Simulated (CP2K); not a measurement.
# AM1 run of C2H8Si2 (SMILES C=C([SiH3])[SiH3])

Aim: the energy change on altering one bond length of C2H8Si2 at AM1, from 2 runs. 

Program for the calculation: CP2K 2026.2.

1 further run of the same task is left out (set aside as unsound or not needed).

## 1. The system as given

C2H8Si2: 12 atoms, total charge 0, spin state singlet. SMILES: `C=C([SiH3])[SiH3]`. Geometry: relaxed at GFN2-xTB.

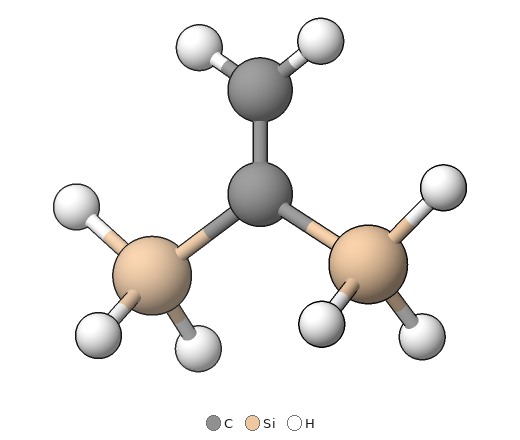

Viewed from a chosen angle; carbon grey, silicon light orange, hydrogen white.

## 2. A single-point energy at AM1

The input, molecule.inp:

```
&FORCE_EVAL
    METHOD QUICKSTEP
    &DFT
        CHARGE 0
        MULTIPLICITY 1
        &QS
            METHOD AM1
            EPS_DEFAULT 1.0E-10
            &SE
                &COULOMB
                    CUTOFF [angstrom] 50
                    RC_RANGE [angstrom] 0
                &END
                &EXCHANGE
                    CUTOFF [angstrom] 50
                    RC_RANGE [angstrom] 0
                &END
            &END
        &END
        &POISSON
            PERIODIC NONE
            POISSON_SOLVER ANALYTIC
        &END
        &SCF
            SCF_GUESS ATOMIC
            EPS_SCF 1.0E-07
            MAX_SCF 50
            &OT ON
                MINIMIZER CG
                PRECONDITIONER FULL_ALL
            &END
            &OUTER_SCF
                EPS_SCF 1.0E-07
                MAX_SCF 10
            &END
        &END
        &PRINT
            &MOMENTS
                PERIODIC F
                REFERENCE COM
                MAX_MOMENT 1
            &END
            &MO_CUBES
                NLUMO 5
                NHOMO -1
                WRITE_CUBE F
            &END
            &HIRSHFELD OFF
            &END
        &END
    &END
    &SUBSYS
        &CELL
            ABC [angstrom] 15.3 16 17.2
            PERIODIC NONE
        &END
        &COORD
            C      6.867955     9.407255     8.560825
            C      7.199685     8.119705     8.597645
            Si     6.917315     7.093045    10.159055
            Si     7.964235     7.272875     7.090995
            H      7.017805    10.021215     7.683375
            H      6.430175     9.919135     9.406845
            H      8.203195     6.565025    10.623655
            H      6.017715     5.978785     9.847875
            H      6.324535     7.929445    11.205545
            H      8.104115     8.234435     5.994455
            H      7.098385     6.167435     6.670855
            H      9.282285     6.745545     7.455045
        &END
    &END
&END

&GLOBAL
    PROJECT molecule
    RUN_TYPE ENERGY
    PRINT_LEVEL MEDIUM
&END
```

Launch:

```sh
$ OMP_NUM_THREADS=1 cp2k.psmp -i molecule.inp -o molecule.out
```

Standard output:

```text
CP2K| version string:                                       CP2K version 2026.2
[...]
 GLOBAL| Method name                                                        CP2K
[...]
 GLOBAL| Run type                                                         ENERGY
[...]
                             - Atoms:                                         12
[...]
                             - Spherical basis functions:                     24
[...]
 Number of electrons:                                                         24
[...]
     1 OT CG       0.15E+00    0.0     0.33807022       -15.4107069760 -1.54E+01
[...]
     7 OT CG       0.40E+00    0.0     0.00000005       -19.5852124325 -2.51E-12
  *** SCF run converged in     7 steps ***
  Core-core repulsion energy [eV]:                           1343.11765696915245
  Core Hamiltonian energy [eV]:                              -766.94520135182108
  Two-electron integral energy [eV]:                        -2218.22637806235116
  Electronic energy [eV]:                                   -1876.05839038299678
  Total energy [eV]:                                         -532.94073341384410
  Atomic reference energy [eV]:                               533.10279118547476
  Heat of formation [kcal/mol]:                                 3.73714129031145
[...]
 SE_DIPOLE| Moment [Debye]          0.14304397      -0.54381395       0.01861134
 SE_DIPOLE| Derivative [a.u.]       0.00000000       0.00000000       0.00000000
 *** WARNING in qs_scf_post_se.F:140 :: Printing of MO cube files not ***
 *** implemented for Semi-Empirical method.                           ***
 ENERGY| Total FORCE_EVAL ( QS ) energy [hartree]            -19.585212432532632
[...]
```

It took 0.86 s on 1 thread of Arm Neoverse V1, shared host.

## 3. The distorted shape

The input, calc.inp:

```
&global
 project calc
 run_type ENERGY
 print_level MEDIUM
&end global

&force_eval
 method QUICKSTEP
 &dft
  charge 0
  multiplicity 1
  &qs
   method AM1
   eps_default 1.0E-10
   &se
    &coulomb
     cutoff [angstrom] 50
     rc_range [angstrom] 0
    &end coulomb
    &exchange
     cutoff [angstrom] 50
     rc_range [angstrom] 0
    &end exchange
   &end se
  &end qs
  ! no periodic images
  &poisson
   periodic NONE
   poisson_solver ANALYTIC
  &end poisson
  ! self-consistent field
  &scf
   scf_guess ATOMIC
   eps_scf 1.0E-07
   max_scf 50
   &ot ON
    minimizer CG
    preconditioner FULL_ALL
   &end ot
   &outer_scf
    eps_scf 1.0E-07
    max_scf 10
   &end outer_scf
  &end scf
  &print
   &moments
    periodic F
    reference COM
    max_moment 1
   &end moments
   &mo_cubes
    nlumo 5
    nhomo -1
    write_cube F
   &end mo_cubes
   &hirshfeld OFF
   &end hirshfeld
  &end print
 &end dft
 &subsys
  ! box in angstrom
  &cell
   abc [angstrom] 15.3 16 17.2
   periodic NONE
  &end cell
  &coord
   C      6.867955     9.407255     8.560825
   C      7.199685     8.119705     8.597645
   Si     6.917315     7.093045    10.159055
   Si     7.964235     7.272875     7.090995
   H      7.017805    10.021215     7.683375
   H      6.430175     9.919135     9.406845
   H      8.974680     6.248231    10.902400
   H      6.017715     5.978785     9.847875
   H      6.324535     7.929445    11.205545
   H      8.104115     8.234435     5.994455
   H      7.098385     6.167435     6.670855
   H      9.282285     6.745545     7.455045
  &end coord
 &end subsys
&end force_eval
```

Launch:

```sh
$ OMP_NUM_THREADS=1 cp2k.psmp calc.inp > calc.out
```

Standard output:

```text
CP2K| version string:                                       CP2K version 2026.2
[...]
 GLOBAL| Method name                                                        CP2K
[...]
 GLOBAL| Run type                                                         ENERGY
[...]
                             - Atoms:                                         12
[...]
                             - Spherical basis functions:                     24
[...]
 Number of electrons:                                                         24
[...]
     1 OT CG       0.15E+00    0.0     0.32956500       -15.4462883611 -1.54E+01
[...]
     7 OT CG       0.44E+00    0.0     0.00000003       -19.4856868929 -8.70E-13
  *** SCF run converged in     7 steps ***
  Core-core repulsion energy [eV]:                           1322.38314600125000
  Core Hamiltonian energy [eV]:                              -766.94234667443425
  Two-electron integral energy [eV]:                        -2171.34661015765914
  Electronic energy [eV]:                                   -1852.61565175326382
  Total energy [eV]:                                         -530.23250575201382
  Atomic reference energy [eV]:                               533.10279118547476
  Heat of formation [kcal/mol]:                                66.19035977377703
[...]
 SE_DIPOLE| Moment [Debye]          0.02367768      -0.52975050       0.00666888
 SE_DIPOLE| Derivative [a.u.]       0.00000000       0.00000000       0.00000000
 *** WARNING in qs_scf_post_se.F:140 :: Printing of MO cube files not ***
 *** implemented for Semi-Empirical method.                           ***
 ENERGY| Total FORCE_EVAL ( QS ) energy [hartree]            -19.485686892923674
[...]
```

Run time: 0.84 s. Hardware: 1 thread of Arm Neoverse V1, shared host.

## 4. What came out

At AM1:

| quantity | value |
| --- | --- |
| first shape: total energy | -19.58521 Eh |
| first shape: dipole moment | 0.56 D |
| first shape: heat of formation | 3.7 kcal/mol |
| distorted shape: total energy | -19.48569 Eh |
| distorted shape: dipole moment | 0.53 D |
| distorted shape: heat of formation | 66.2 kcal/mol |
| energy change with the Si3–H7 bond stretched from 1.466 to 2.345 Å | 2.708 eV |

**Reading.** One bond (distorted shape) is far stretched, which a spin-restricted single reference describes badly. With the Si3–H7 bond stretched from 1.466 to 2.345 Å the energy rises by 2.71 eV (62 kcal/mol). The first shape isn't relaxed at this level, so the change isn't measured from a minimum. A restricted reference can't describe the breaking bond well at this length.
